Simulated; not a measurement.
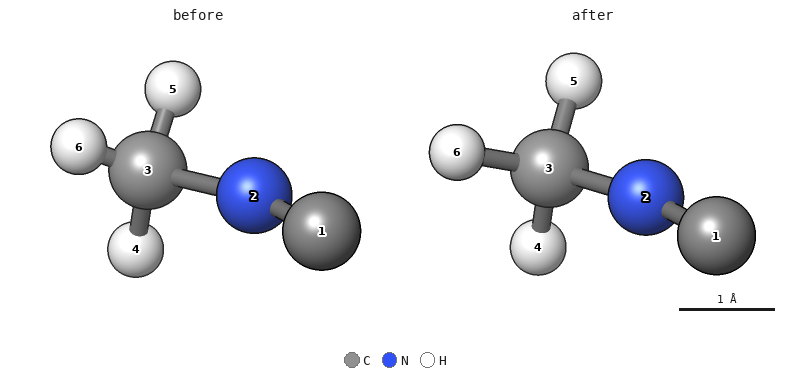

The structure of C$_{2}$H$_{3}$N before (left) and after (right) a relaxation, at one scale.

A ball-and-stick model, seen from a free direction.

Theory: RKS RPBE-d3bj/6-31G.

Input
```yaml
crystal:
  periodic: [false, false, false]
  atoms:
    - {symbol: C, position_ang: [0.709072, -1.702836, 1.009769]}
    - {symbol: N, position_ang: [0.412291, -0.766716, 0.419873]}
    - {symbol: C, position_ang: [-0.207969, 0.456726, -0.114694]}
    - {symbol: H, position_ang: [-1.182556, 0.236823, -0.677415]}
    - {symbol: H, position_ang: [0.503580, 0.798994, -0.682144]}
    - {symbol: H, position_ang: [-0.303248, 1.140653, 0.286198]}
basis:
  gaussian: {orbitals: 6-31G, point_charges: [{charge: 1.00, position_ang: [4.298, -0.187, 0.418]}]}
hamiltonian: {xc: {name: RPBE}, dispersion: d3bj, pseudopotentials: {relativity: none}}
relax: {f_tol: 0.001, max_steps: 3}
```

Launched with:
```bash
dft run in.yaml --threads 4 --pin off --events-out ev --progress --plain --max-ram 10444MiB
```

Question: What changed between the two?

Answer: The relaxation stopped without meeting its thresholds, so the last structure isn't shown to be converged. The input was poor on purpose: steps. After 2 geometry steps the energy has fallen by 92.5 kcal/mol. The largest force component goes from 23 to 0.34 eV/Å. The atom that moves furthest after the best rigid fit is H6 (0.29 Å). Largest moves by element: H 0.29 Å, C 0.09 Å, N 0.04 Å. Among the contacts that change: C3–H6 0.798 → 1.098 Å, C3–H5 0.972 → 1.098 Å, C1–N2 1.146 → 1.205 Å, C3–H4 1.147 → 1.099 Å. Bond angles that change, for instance: N2–C3–H6 125.4° → 111.2°, H5–C3–H6 94.5° → 107.3°, N2–C3–H5 101.3° → 110.2°.

Time and hardware: the run behind this (6 atoms in its input) lasted 0.85 s of wall time on 4 threads of Intel Xeon Platinum 8488C. The host was shared, so the time is rough. The program was a development build.
